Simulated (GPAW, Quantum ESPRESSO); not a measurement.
# Ag L₃-edge XANES of Ag (Silver, Fm-3m)

Do two independent programs agree on the Ag L₃ edge of Ag (Silver, Fm-3m)? The same cell and functional are run with XSpectra and with GPAW.

Calculated with Quantum ESPRESSO 7.5; core-hole supercells, plane-wave PAW PBE (first program; GPAW 26.7.0 follows as the second).

**1. The structure**

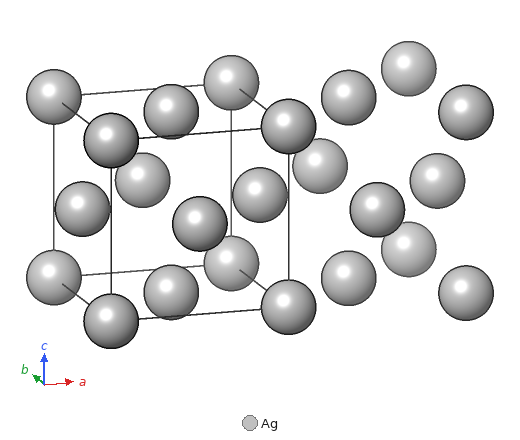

Start, viewed slightly off an axis; silver light grey. 2×1×1 cells are drawn. This picture shows the conventional cell, with its axes. Some periodic images of atoms are drawn too.

**2. Ground state of the crystal (Quantum ESPRESSO)**

A plain self-consistent run shows whether there is a gap, which decides the set-up of the core-hole run.

Contents of scf.in:

```
&control
   calculation='scf', prefix='x', pseudo_dir='../pp', outdir='tmp', tprnfor=.true.
/
&system
   ibrav=0, nat=1, ntyp=1, nbnd=10
   ecutwfc=49, ecutrho=270
   occupations='smearing', smearing='mv', degauss=0.015
/
&electrons
   conv_thr=1.0e-08, electron_maxstep=120
   mixing_beta=0.5
/
ATOMIC_SPECIES
Ag3 1.0 Ag.pbe-n-kjpaw.UPF
CELL_PARAMETERS angstrom
  0.00000000 2.04275000 2.04275000
  2.04275000 0.00000000 2.04275000
  2.04275000 2.04275000 0.00000000
ATOMIC_POSITIONS crystal
Ag3  0.00000000 0.00000000 0.00000000
K_POINTS automatic
11 11 11 0 0 0
```

Contents of Ag.pbe-n-kjpaw.ld1.in:

```
&input
   title='Ag', zed=47., rel=1, iswitch=3, dft='PBE',
   config='[Kr] 5s1.5 5p0 4d9.5'
/
&inputp
   file_pseudopw='Ag.pbe-n-kjpaw.UPF', author='',
   lpaw=.true.,
   pseudotype=3,
   lloc=-1,
   rcloc=2.4,
   which_augfun='PSQ',
   rmatch_augfun_nc=.true.,
   nlcc=.true.,
   new_core_ps=.true.,
   rcore=1.8,
   tm=.true.,
   lgipaw_reconstruction=.true., use_paw_as_gipaw=.true.
/
6
5S  1  0  1.50  0.00  1.60  2.20  0.0
5S  1  0  0.00  6.50  1.60  2.20  0.0
5P  2  1  0.00  0.00  1.60  2.20  0.0
5P  2  1  0.00  6.00  1.60  2.20  0.0
4D  3  2  9.50  0.00  1.60  1.70  0.0
4D  3  2  0.00  0.03  1.60  1.70  0.0
```

Command:

```sh
> OMP_NUM_THREADS=1 mpirun --oversubscribe --bind-to none -np 4 pw.x -nk 4 -in scf.in > scf.out
```

The log of the run:

```text
     [... banner and references ...]
using ibrav=0 with symmetry is DISCOURAGED, use correct ibrav instead

     G-vector sticks info
     --------------------

     Using Slab Decomposition

     bravais-lattice index     =            0
     lattice parameter (alat)  =       5.4592  a.u.
     unit-cell volume          =     115.0462 (a.u.)^3
     number of atoms/cell      =            1
     number of atomic types    =            1
     number of electrons       =        11.00
     number of Kohn-Sham states=           10
     kinetic-energy cutoff     =      49.0000  Ry
     charge density cutoff     =     270.0000  Ry
     scf convergence threshold =      1.0E-08
     mixing beta               =       0.5000
     number of iterations used =            8  plain     mixing
     Exchange-correlation= SLA  PW   PBX  PBC
                           (   1   4   3   4   0   0   0)

     celldm(1)=   5.459201  celldm(2)=   0.000000  celldm(3)=   0.000000
     celldm(4)=   0.000000  celldm(5)=   0.000000  celldm(6)=   0.000000

     crystal axes: (cart. coord. in units of alat)
               a(1) = (   0.000000   0.707107   0.707107 )
               a(2) = (   0.707107   0.000000   0.707107 )
               a(3) = (   0.707107   0.707107   0.000000 )

     reciprocal axes: (cart. coord. in units 2 pi/alat)
               b(1) = ( -0.707107  0.707107  0.707107 )
               b(2) = (  0.707107 -0.707107  0.707107 )
               b(3) = (  0.707107  0.707107 -0.707107 )

     PseudoPot. #1 for Ag:     Pseudo is Projector augmented-wave + core cor, Zval = 11.0

     atomic species   valence    mass     pseudopotential
     Ag3              11.00     1.00000     Ag( 1.00)

     48 Sym. Ops., with inversion, found

   Cartesian axes

     site n.     atom                  positions (alat units)
         1        Ag3    tau(   1) = (   0.0000000   0.0000000   0.0000000  )

     number of k points=    56  Marzari-Vanderbilt smearing, width (Ry)=  0.0150
                       cart. coord. in units 2pi/alat
        k(    1) = (   0.0000000   0.0000000   0.0000000), wk =   0.0015026
        k(    2) = (   0.0642824   0.0642824  -0.0642824), wk =   0.0120210
        k(    3) = (   0.1285649   0.1285649  -0.1285649), wk =   0.0120210
        k(    4) = (   0.1928473   0.1928473  -0.1928473), wk =   0.0120210
        k(    5) = (   0.2571297   0.2571297  -0.2571297), wk =   0.0120210
[...]
k(   54) = (  -0.1285649  -0.3856946   0.6428243), wk =   0.0721262
        k(   55) = (  -0.0642824  -0.4499770   0.7071068), wk =   0.0360631
        k(   56) = (   0.0000000  -0.3856946   0.6428243), wk =   0.0360631

     Dense  grid:     8609 G-vectors     FFT dimensions: (  30,  30,  30)

     Smooth grid:     5209 G-vectors     FFT dimensions: (  25,  25,  25)

     Initial potential from superposition of free atoms

     starting charge      10.9996, renormalised to      11.0000
     Starting wfcs are    9 randomized atomic wfcs +    1 random wfcs
     Checking if some PAW data can be deallocated...

     per-process dynamical memory:    14.3 Mb

     Self-consistent Calculation

     iteration #  1     ecut=    49.00 Ry     beta= 0.50
     Davidson diagonalization with overlap
     ethr =  1.00E-02,  avg # of iterations =  4.9

     Threshold (ethr) on eigenvalues was too large:
     Diagonalizing with lowered threshold

     Davidson diagonalization with overlap
     ethr =  2.74E-05,  avg # of iterations =  5.1

     total energy              =    -355.30032867 Ry
     estimated scf accuracy    <       0.00348580 Ry

     iteration #  2     ecut=    49.00 Ry     beta= 0.50
     Davidson diagonalization with overlap
     ethr =  3.17E-05,  avg # of iterations =  2.0

     total energy              =    -355.30130127 Ry
     estimated scf accuracy    <       0.00051223 Ry

     iteration #  3     ecut=    49.00 Ry     beta= 0.50
     Davidson diagonalization with overlap
     ethr =  4.66E-06,  avg # of iterations =  1.1

     total energy              =    -355.30141365 Ry
     estimated scf accuracy    <       0.00005312 Ry

     iteration #  4     ecut=    49.00 Ry     beta= 0.50
     Davidson diagonalization with overlap
     ethr =  4.83E-07,  avg # of iterations =  1.7

     total energy              =    -355.30141687 Ry
     estimated scf accuracy    <       0.00000066 Ry

     iteration #  5     ecut=    49.00 Ry     beta= 0.50
     Davidson diagonalization with overlap
     ethr =  5.98E-09,  avg # of iterations =  3.4

     total energy              =    -355.30141745 Ry
     estimated scf accuracy    <       0.00000005 Ry

     iteration #  6     ecut=    49.00 Ry     beta= 0.50
     Davidson diagonalization with overlap
     ethr =  4.53E-10,  avg # of iterations =  2.1

     total energy              =    -355.30141744 Ry
     estimated scf accuracy    <       0.00000002 Ry

     iteration #  7     ecut=    49.00 Ry     beta= 0.50
     Davidson diagonalization with overlap
     ethr =  2.05E-10,  avg # of iterations =  2.0

     End of self-consistent calculation

          k = 0.0000 0.0000 0.0000 (   645 PWs)   bands (ev):

     5.0635   8.0782   8.0782   8.0782   9.1159   9.1159  29.7971  33.0837
    33.0837  33.0837

          k = 0.0643 0.0643-0.0643 (   655 PWs)   bands (ev):

     5.3185   8.0225   8.1469   8.1469   9.0919   9.0919  29.5695  31.1762
    33.0643  33.0643

          k = 0.1286 0.1286-0.1286 (   655 PWs)   bands (ev):

     5.9850   7.9851   8.2703   8.2703   9.1028   9.1028  26.7709  30.5158
    32.9182  32.9182

          k = 0.1928 0.1928-0.1928 (   658 PWs)   bands (ev):

     6.5364   8.2615   8.2615   8.5501   9.3165   9.3165  23.1762  30.0365
    32.4571  32.4571

          k = 0.2571 0.2571-0.2571 (   658 PWs)   bands (ev):

     6.5628   8.1505   8.1505   9.6496   9.6496  10.1334  19.7537  29.3387
    31.7230  31.7230

          k = 0.3214 0.3214-0.3214 (   649 PWs)   bands (ev):

[...]
k =-0.2571-0.3857 0.3857 (   665 PWs)   bands (ev):

[...]
k =-0.1928-0.3214 0.3214 (   661 PWs)   bands (ev):

[...]
k =-0.1286-0.2571 0.2571 (   655 PWs)   bands (ev):

[...]
k =-0.0643-0.1928 0.1928 (   661 PWs)   bands (ev):

[...]
k =-0.0000-0.1286 0.1286 (   660 PWs)   bands (ev):

[...]
k = 0.0000-0.2571 0.2571 (   652 PWs)   bands (ev):

[...]
k = 0.6428-0.0000 0.0000 (   668 PWs)   bands (ev):

[...]
k = 0.2571 0.1286 0.0000 (   659 PWs)   bands (ev):

[...]
k = 0.3857 0.2571-0.1286 (   663 PWs)   bands (ev):

[...]
k = 0.3857 0.1286-0.0000 (   666 PWs)   bands (ev):

[...]
k = 0.4500 0.1928-0.0643 (   666 PWs)   bands (ev):

[...]
k = 0.0000-0.2571 0.3857 (   660 PWs)   bands (ev):

[...]
k = 0.5143 0.1286 0.0000 (   664 PWs)   bands (ev):

[...]
k = 0.0000-0.3857 0.5143 (   673 PWs)   bands (ev):

[...]
k =-0.1928-0.4500 0.7071 (   662 PWs)   bands (ev):

[...]
k =-0.1286-0.3857 0.6428 (   671 PWs)   bands (ev):

     7.3349   7.5447   8.0029   9.1029   9.8915  15.9737  18.6954  22.1771
    23.4143  33.8727

          k =-0.0643-0.4500 0.7071 (   674 PWs)   bands (ev):

     7.0537   7.2450   8.4467   9.3158  10.0647  16.3879  20.5869  20.6792
    21.7066  33.8413

          k = 0.0000-0.3857 0.6428 (   677 PWs)   bands (ev):

     7.1864   7.5985   8.0209   9.1398  10.0623  18.2469  18.4184  20.2330
    22.1240  34.4819

     the Fermi energy is    13.1123 ev

!    total energy              =    -355.30141745 Ry
     total all-electron energy =    -10632.267473 Ry
     estimated scf accuracy    <          8.3E-10 Ry
     smearing contrib. (-TS)   =      -0.00014442 Ry
     internal energy E=F+TS    =    -355.30127303 Ry

     The total energy is F=E-TS. E is the sum of the following terms:
     one-electron contribution =       1.56127254 Ry
     hartree contribution      =      14.66120901 Ry
     xc contribution           =     -22.35172276 Ry
     ewald contribution        =     -71.85674887 Ry
     one-center paw contrib.   =    -277.31528293 Ry

     convergence has been achieved in   7 iterations

     Forces acting on atoms (cartesian axes, Ry/au):

     atom    1 type  1   force =     0.00000000    0.00000000    0.00000000

     Total force =     0.000000     Total SCF correction =     0.000000

     XML data file, charge density, pseudopotentials, collected wavefunctions

=------------------------------------------------------------------------------=
   JOB DONE.
=------------------------------------------------------------------------------=
```

Elapsed: 2.5 s, on 4 MPI ranks of Arm Neoverse V1, shared host; peak memory 0.06 GiB; 9.9 s of CPU time.

Absorbing atoms carry a label of their own (element plus a letter or digit), as the spectrum program needs them as separate species.

The mesh shows no gap, so the system is treated as a metal and the core electron is put at the Fermi level (neutral cell).

**3. Spectrum without a core hole, Ag atom 1 (Quantum ESPRESSO)**

Without a hole the spectrum is the empty density of states of the right symmetry on the absorber, weighted by matrix elements. It needs only the small cell and serves as the baseline.

The absorber has 12 Ag at 2.89 Å (cuboctahedral, site symmetry m-3m).

Contents of xspectra.in:

```
&input_xspectra
   calculation='xanes_dipole', edge='L3'
   prefix='x', outdir='tmp', xiabs=1, xe0=13.1123
   xonly_plot=.false., x_save_file='xanes.sav'
   xniter=3000, xcheck_conv=20, xerror=0.005
   xcoordcrys=.false., xepsilon(1)=1, xepsilon(2)=0, xepsilon(3)=0
/
&plot
   xnepoint=201, xemin=-10, xemax=70, terminator=.true., cut_occ_states=.true.
   xgamma=1.2
/
&pseudos
   filecore='../Ag.wfc'
/
&cut_occ
   cut_desmooth=0.1, cut_stepl=0.05, cut_stepu=0.05, cut_ierror=1e-5
/
10 10 10 0 0 0
```

Command:

```sh
> OMP_NUM_THREADS=1 mpirun --oversubscribe --bind-to none -np 4 xspectra.x -nk 4 -in xspectra.in > xspectra.out
```

The log of the run:

```text
     [... banner and references ...]
Reading input_file

     calculation: xanes_dipole

     xepsilon  [cartesian coordinates]:   1.000000   0.000000   0.000000

     xonly_plot: FALSE
        => complete calculation: Lanczos + spectrum plot

     filecore (core-wavefunction file): ../Ag.wfc

     main plot parameters:
        cut_occ_states: TRUE
        gamma_mode:  constant
        -> using xgamma [eV]:  1.20
        xemin [eV]: -10.00
        xemax [eV]:  70.00
        xnepoint:  201
        xe0 [eV]:  13.112300 (energy zero read in input file)

[...]
Results of STEP 1 successfully written in x_save_file
     x_save_file name:
     ->  xanes.sav
     x_save_file version:  2

     ... End STEP 1 ...

     ... Begin STEP 2 ...

     The spectrum is calculated using the following parameters:
        xe0 [eV]:   13.1123
        the occupied states are elimintate from the spectrum
        xemin [eV]: -10.00
        xemax [eV]:  70.00
        xnepoint:  201
        constant broadening parameter [eV]:    1.200
        Core level energy [eV]:  -3351.
         (from electron binding energy of neutral atoms in X-ray data booklet)

     Cross-section successfully written in xanes.dat

     ... End STEP 2 ...

                                END JOB XSpectra
```

Elapsed: 33 s, on 4 MPI ranks; peak memory 0.14 GiB.

The Ag L₃ spectrum, Ag atom 1, no core hole (energy from the energy zero of the input (xe0, at the border of filled and empty states); intensity scaled to a mean of 1 over the first 20 eV; the points at xe0, where the cut of filled states can leave a spike, are interpolated):

```csv
E (eV),intensity
-2.0,0.15
-0.5,0.31
1.0,0.63
2.5,0.78
4.0,0.94
5.5,0.96
7.0,1.08
8.5,1.12
10.0,1.14
11.5,1.11
13.0,1.04
14.5,0.98
16.0,1.06
17.5,1.14
19.0,1.06
20.5,0.78
22.0,1.01
23.5,1.28
25.0,1.30
26.5,1.35
28.0,1.11
29.5,1.07
31.0,1.05
```

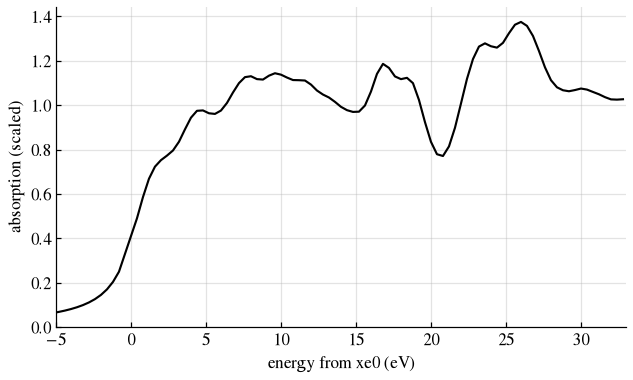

The Ag L₃ edge, Ag atom 1, no core hole: main maxima at 9.6, 16.8 and 26.0 eV.

Main maxima below 30 eV (height): 9.6 eV (1.14), 16.8 eV (1.19) and 26.0 eV (1.38). At an L edge the dipole rule selects empty d and s states; the absorber's d shell is nominally full, so the onset shows only d character mixed into the empty bands.

**4. Reference energy of the supercell (Quantum ESPRESSO)**

The photon energy needs a difference of total energies, so the cell and mesh of the coming hole run are first run without a hole.

Contents of scf.in:

```
&control
   calculation='scf', prefix='x', pseudo_dir='../pp', outdir='tmp', tprnfor=.true.
/
&system
   ibrav=0, nat=8, ntyp=1, nbnd=54
   ecutwfc=49, ecutrho=270
   occupations='smearing', smearing='mv', degauss=0.015
/
&electrons
   conv_thr=8.0e-08, electron_maxstep=120
   mixing_beta=0.5
/
ATOMIC_SPECIES
Ag 1.0 Ag.pbe-n-kjpaw.UPF
CELL_PARAMETERS angstrom
  0.00000000 4.08550000 4.08550000
  4.08550000 0.00000000 4.08550000
  4.08550000 4.08550000 0.00000000
ATOMIC_POSITIONS crystal
Ag   0.00000000 0.00000000 0.00000000
Ag   0.00000000 0.00000000 0.50000000
Ag   0.00000000 0.50000000 0.00000000
Ag   0.50000000 0.00000000 0.00000000
Ag   0.00000000 0.50000000 0.50000000
Ag   0.50000000 0.00000000 0.50000000
Ag   0.50000000 0.50000000 0.00000000
Ag   0.50000000 0.50000000 0.50000000
K_POINTS automatic
6 6 6 0 0 0
```

Command:

```sh
> OMP_NUM_THREADS=1 mpirun --oversubscribe --bind-to none -np 4 pw.x -nk 4 -in scf.in > scf.out
```

The log of the run:

```text
     [... banner and references ...]
[banner, memory and clock lines left out]
Found identity + (  0.0000 -0.0000 -0.5000) symmetry
     This is a supercell, fractional translations are disabled
     using ibrav=0 with symmetry is DISCOURAGED, use correct ibrav instead

     G-vector sticks info

     bravais-lattice index     =            0
     lattice parameter (alat)  =      10.9184  a.u.
     unit-cell volume          =     920.3695 (a.u.)^3
[...]
atom    1 type  1   force =     0.00000000   -0.00000000   -0.00000000
     atom    2 type  1   force =     0.00000000   -0.00000000   -0.00000000
     atom    3 type  1   force =     0.00000000   -0.00000000   -0.00000000
[...]
atom    7 type  1   force =     0.00000000   -0.00000000   -0.00000000
     atom    8 type  1   force =    -0.00000000    0.00000000    0.00000000

     Total force =     0.000000     Total SCF correction =     0.000000

     XML data file, charge density, pseudopotentials, collected wavefunctions
[key lines of the parts left out:]
!    total energy              =   -2842.40601124 Ry
the Fermi energy is    12.7848 ev
convergence has been achieved in   8 iterations
```

Wall time 39 s (4 MPI ranks); peak memory 0.16 GiB.

Reference energy: -1157274.875 eV with the cores included.

**5. The atom with a core hole (Quantum ESPRESSO)**

The final state has one core electron fewer, so a PAW data set is made for an atom with that hole.

Contents of Ag.pbe-n-kjpaw-2pch.ld1.in:

```
&input
   title='Ag', zed=47., rel=1, iswitch=3, dft='PBE',
   config='1s2 2s2 2p5 3s2 3p6 3d10 4s2 4p6 5s2 5p0 4d10'
/
&inputp
   file_pseudopw='Ag.pbe-n-kjpaw-2pch.UPF', author='',
   lpaw=.true.,
   pseudotype=3,
   lloc=-1,
   rcloc=2.4,
   which_augfun='PSQ',
   rmatch_augfun_nc=.true.,
   nlcc=.true.,
   new_core_ps=.true.,
   rcore=1.8,
   tm=.true.,
   zval=12,
   lgipaw_reconstruction=.true., use_paw_as_gipaw=.true.
/
6
5S  1  0  2.00  0.00  1.60  2.20  0.0
5S  1  0  0.00  6.50  1.60  2.20  0.0
5P  2  1  0.00  0.00  1.60  2.20  0.0
5P  2  1  0.00  6.00  1.60  2.20  0.0
4D  3  2  10.00  0.00  1.60  1.70  0.0
4D  3  2  0.00  0.03  1.60  1.70  0.0
```

Command:

```sh
> ld1.x < Ag.pbe-n-kjpaw-2pch.ld1.in > Ag.pbe-n-kjpaw-2pch.ld1.out
```

The log of the run:

```text
     [... banner and references ...]
PAW data will be used for GIPAW calculation
     --------------------------- All-electron run ----------------------------

     Ag
     scalar relativistic calculation

     atomic number is 47.00
     dft =PBE   lsd =0 sic =0 latt =0  beta=0.20 tr2=1.0E-14
     Exchange-correlation= PBE
                           (   1   4   3   4   0   0   0)
     mesh =1237 r(mesh) =  99.46963 a.u. xmin = -7.00 dx = 0.01250
     1 Ry =  13.60569312 eV, c = 137.03599908

     n l     nl                  e(Ry)          e(Ha)          e(eV)
     1 0     1S 1( 2.00)     -1875.0107      -937.5054    -25510.8207
     2 0     2S 1( 2.00)      -281.7817      -140.8908     -3833.8351
     2 1     2P 1( 5.00)      -254.4803      -127.2402     -3462.3814
[...]
3 2     3D 1(10.00)       -29.1151       -14.5576      -396.1313
[...]
4 2     4D 1(10.00)        -0.8893        -0.4446       -12.0993

     final scf error:  9.4E-17 reached in  35 iterations

     Etot =  -10382.506338 Ry,   -5191.253169 Ha, -141261.195082 eV

     Ekin =   10790.369568 Ry,    5395.184784 Ha,  146810.457023 eV
     Encl =  -25056.304591 Ry,  -12528.152296 Ha, -340908.391068 eV
     Eh   =    4172.219815 Ry,    2086.109908 Ha,   56765.942447 eV
     Exc  =    -288.791129 Ry,    -144.395565 Ha,   -3929.203483 eV

     normalization and overlap integrals

     s(1S/1S) =  1.000000  <r> =   0.0311  <r2> =    0.0013  r(max) =   0.0202
     s(1S/2S) = -0.011629
     s(1S/3S) = -0.004852
     s(1S/4S) = -0.002111
[...]
s(2S/2S) =  1.000000  <r> =   0.1340  <r2> =    0.0212  r(max) =   0.1136
[...]
s(2P/2P) =  1.000000  <r> =   0.1166  <r2> =    0.0166  r(max) =   0.0907
[...]
Encl =  -25056.304591 Ry,  -12528.152296 Ha, -340908.391068 eV
     Eh   =    4172.219815 Ry,    2086.109908 Ha,   56765.942447 eV
     Exc  =    -288.791129 Ry,    -144.395565 Ha,   -3929.203483 eV

     normalization and overlap integrals

[...]
s(3S/5S) = -0.000219
[...]
s(3P/5P) = -0.000116
     s(3D/3D) =  1.000000  <r> =   0.3348  <r2> =    0.1333  r(max) =   0.2658
     s(3D/4D) = -0.000428
     s(4S/4S) =  1.000000  <r> =   0.8897  <r2> =    0.8970  r(max) =   0.8084
     s(4S/5S) = -0.000132
     s(4P/4P) =  1.000000  <r> =   0.9679  <r2> =    1.0738  r(max) =   0.8499
     s(4P/5P) = -0.000069
     s(5S/5S) =  1.000000  <r> =   2.9476  <r2> =   10.0854  r(max) =   2.3687
     s(5P/5P) =  1.000000  <r> =   4.5872  <r2> =   25.4191  r(max) =   3.3614
     s(4D/4D) =  1.000000  <r> =   1.2822  <r2> =    2.0074  r(max) =   0.9752

     ------------------------ End of All-electron run ------------------------

     ---------------------- Testing the pseudopotential ----------------------

     Ag
     scalar relativistic calculation

     atomic number is 47.00   valence charge is 12.00
     dft = SLA  PW   PBX  PBC   lsd =0 sic =0 latt =0  beta=0.20 tr2=1.0E-14
     mesh =1237 r(mesh) =  99.46963 xmin = -7.00 dx = 0.01250

     n l     nl             e AE (Ry)        e PS (Ry)    De AE-PS (Ry)
     1 0     5S   1( 2.00)       -0.40500       -0.40501        0.00000
     2 1     5P   1( 0.00)       -0.08828       -0.08828       -0.00000
     3 2     4D   1(10.00)       -0.88928       -0.88928        0.00000

     eps = 2.4E-15  iter =  3

     Etot =  -10382.506338 Ry,   -5191.253169 Ha, -141261.195082 eV
     Etotps =  -362.383739 Ry,    -181.191869 Ha,   -4930.481941 eV

     Ekin =     188.370224 Ry,      94.185112 Ha,    2562.907459 eV
     Encl =    -349.832939 Ry,    -174.916470 Ha,   -4759.719616 eV
     Ehrt =      87.870104 Ry,      43.935052 Ha,    1195.533664 eV
     Ecxc =    -288.791127 Ry,    -144.395563 Ha,   -3929.203448 eV
     (Ecc =      -5.987662 Ry,      -2.993831 Ha,     -81.466296 eV)

     ---------------------- End of pseudopotential test ----------------------
```

It took 0.86 s on 1 MPI rank; peak memory 0.13 GiB.

[end of part 1 of 4]

[Banner, clock and machine lines of the logs are left out without a mark of their own.]

[Logs are printed without paths, hosts, clocks, repeated set-up lines and the standing remarks that a program may print on its own settings, such as how far it seeks lower states.]

[Hosts, paths, dates, database ids (printed as entryN), source tags and the programs' standing remarks are cut or masked in the printed files.]

[Lists of maxima count a maximum above −3 eV only where it reaches 4 % of the highest in the window and stands out from its surroundings by 2 % of it (1.5 % where it reaches 55 %); shoulders and weaker maxima are passed over, and of the rest the first, up to two pre-edge ones and the few strongest are named.]
